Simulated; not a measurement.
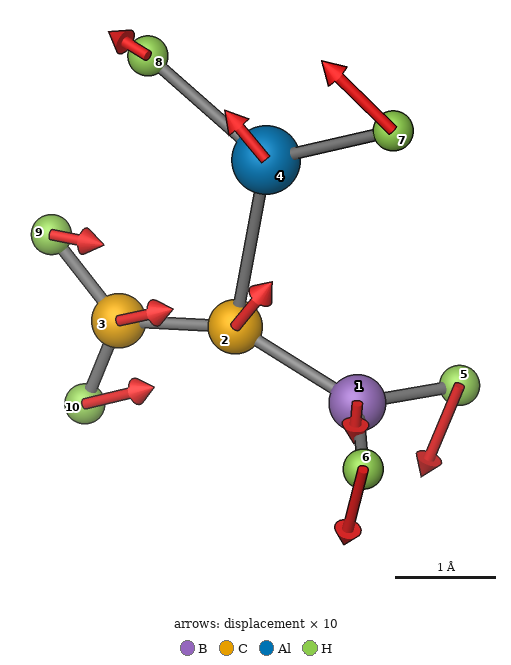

A relaxation of C2H6AlB. The starting structure is drawn; red arrows show the displacements, magnified 10 times. The two geometries are superimposed by the best rigid fit.

The picture is a ball-and-stick view, seen at a tilt.



Computed with RKS PBE0-D4/def2-TZVP. Set-up: force threshold 0.005 eV/Å; at most 200 steps.

### Which element moves most?

Hydrogen: up to 0.12 Å, against 0.07 Å for carbon.

### Describe the change and its energy.

Over 10 geometry steps the energy falls by 4.39 kJ/mol. Largest force component: 0.53 eV/Å at the start, 0.0029 eV/Å at the end. The atom that moves furthest after the best rigid fit is H5 (0.12 Å). Largest moves by element: H 0.12 Å, C 0.07 Å, Al 0.07 Å, B 0.05 Å. Some distances before and after: C2–Al4 2.011 → 1.982 Å, B1–H5 1.222 → 1.200 Å, C3–H10 1.107 → 1.089 Å, C2–C3 1.352 → 1.336 Å. Bond angles that change, for instance: B1–C2–Al4 100.8° → 108.0°, B1–C2–C3 148.4° → 142.3°. The run took 50 s on 2 threads of Arm Neoverse V1 (shared host).
